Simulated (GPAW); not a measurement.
## SiH3 (charge +1): convergence calculation

The run: convergence calculation of SiH3, charge +1, SMILES [SiH3+]. Method and program: PBE/real-space grid, scalar-relativistic datasets (GPAW 26.7.0).

The geometry comes from this level: PBE0-D4/def2-TZVP.

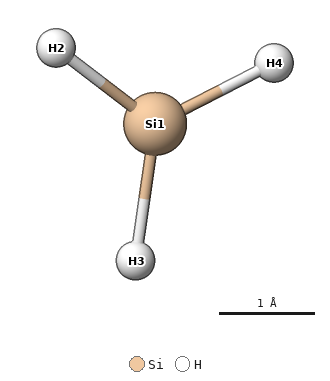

The structure as given in the input (ball-and-stick view, seen at a tilt; atoms are numbered from 1 in the order of the input). Bond lengths as drawn: H–Si 1.47 Å.

### Input file (mol_conv.py)
```python
import numpy as np
from ase.io import read
from ase.units import Debye
from gpaw import GPAW

mol = read("mol.xyz")

energies, dipoles, levels = [], [], []
for vacuum in [1.5, 2.0, 3.0, 4.0, 5.0, 6.0]:
    mol.center(vacuum=vacuum)
    calc = GPAW(mode="fd",
                h=0.16,
                xc="PBE",
                charge=1,
                maxiter=100,
                txt=f'vacuum_{vacuum}.txt')
    mol.calc = calc
    energies.append(mol.get_potential_energy())
    dipoles.append(np.linalg.norm(mol.get_dipole_moment()) / Debye)
    levels.append(calc.get_homo_lumo())
    print(f'vacuum = {vacuum}: E = {energies[-1]:.4f} eV, dipole = {dipoles[-1]:.3f} D, HOMO = {levels[-1][0]:.3f} eV, {calc.get_number_of_iterations()} iterations')
    settled = len(levels) > 1 and abs(levels[-1][0] - levels[-2][0]) < 0.02
    if settled:
        print(f'HOMO settled to 0.02 eV at vacuum = {vacuum}')
        break
else:
    print('Not settled within the values tried')
```

### File mol.xyz
```
4

Si     0.000000     0.000000     0.000000
H      0.686900     0.675400     1.113000
H     -0.118400    -1.467200    -0.009900
H     -0.568500     0.791700    -1.103100
```

Hardware: 1 thread of Arm Neoverse V2, 24 GiB of memory available, shared host.

Command:
```bash
OMP_NUM_THREADS=1 python mol_conv.py
```

### Output
```
vacuum = 1.5: E = -4.1678 eV, dipole = 21.689 D, HOMO = -15.173 eV, 13 iterations
vacuum = 2.0: E = -5.4002 eV, dipole = 25.637 D, HOMO = -16.037 eV, 13 iterations
vacuum = 3.0: E = -5.5951 eV, dipole = 33.833 D, HOMO = -16.285 eV, 13 iterations
vacuum = 4.0: E = -5.5937 eV, dipole = 42.109 D, HOMO = -16.306 eV, 13 iterations
vacuum = 5.0: E = -5.5932 eV, dipole = 50.403 D, HOMO = -16.313 eV, 13 iterations
HOMO settled to 0.02 eV at vacuum = 5.0
```

### Results in brief

- outcome: converged
- wall time: 36 s
- peak memory: 1.1 GiB
